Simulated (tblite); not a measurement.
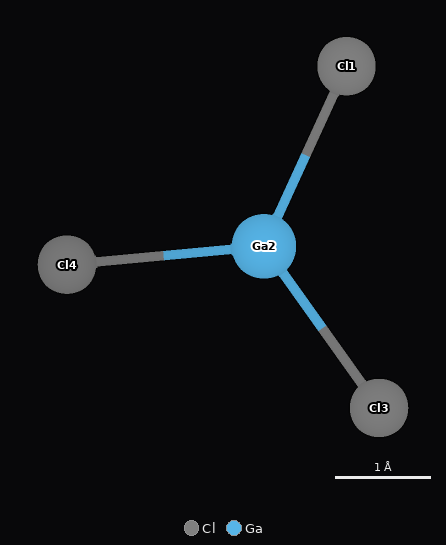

Fig. 1: The input geometry (ball-and-stick view, seen on its broad side; atoms are numbered from 1 in the order of the input). Sticks mark near contacts.

# Frequency calculation, with input and output: GaCl3

The run: frequency calculation of GaCl3. Method and program: GFN2-xTB harmonic vibrations, gas phase (tblite 0.8.0).

## Input file
```
{"job": {"kind": "ir", "xc": "GFN2-xTB", "basis": "xTB"}, "charge": 0, "multiplicity": 1}
Cl    -0.864384     1.900605    -0.008727
Ga     0.004538     0.001023    -0.011363
Cl     2.084593    -0.189633    -0.001522
Cl    -1.204278    -1.702449    -0.024096
```

The first line tells a small driver script what to run in tblite; the rest is the geometry in Å.

Run on 1 CPU thread, shared host.

Run as:
```bash
OMP_NUM_THREADS=1 python <driver script> task.json out
```

## What the program printed
```
mode    cm-1     km/mol
  1     104.9      8.89
  2     105.2      8.80
  3     125.2      2.63
  4     319.6      0.00
  5     399.4     45.19
  6     399.8     45.38
ZPE 8.698  H(298)-E 26.892  G(298)-E -71.265 kJ/mol  S 329.22 J/(mol K)
```

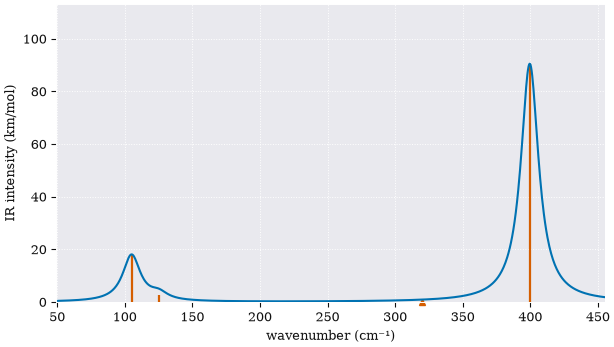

Fig. 2: Harmonic infrared spectrum, unscaled: sticks (degenerate modes added up, dark ones marked on the axis) with a Lorentzian envelope of 16 cm⁻¹ full width, scaled to the tallest stick. 6 modes from 105 to 400 cm⁻¹, none imaginary. The strongest line is at 400 cm⁻¹ (91 km/mol). All modes, in cm⁻¹ (km/mol): 105 (8.9), 105 (8.8), 125 (2.6), 320 (0.0), 399 (45), 400 (45).

## Summary

| quantity | value |
| --- | --- |
| outcome | converged |
| total energy | −409.2792 eV |
| zero-point energy | 2.0790 kcal/mol |
| peak memory | 0.19 GiB |

The GFN2-xTB harmonic vibrations run behind this (4 atoms in its input) took 0.21 s on one thread of Arm Neoverse N1. The machine was shared with other jobs, which can slow a run.
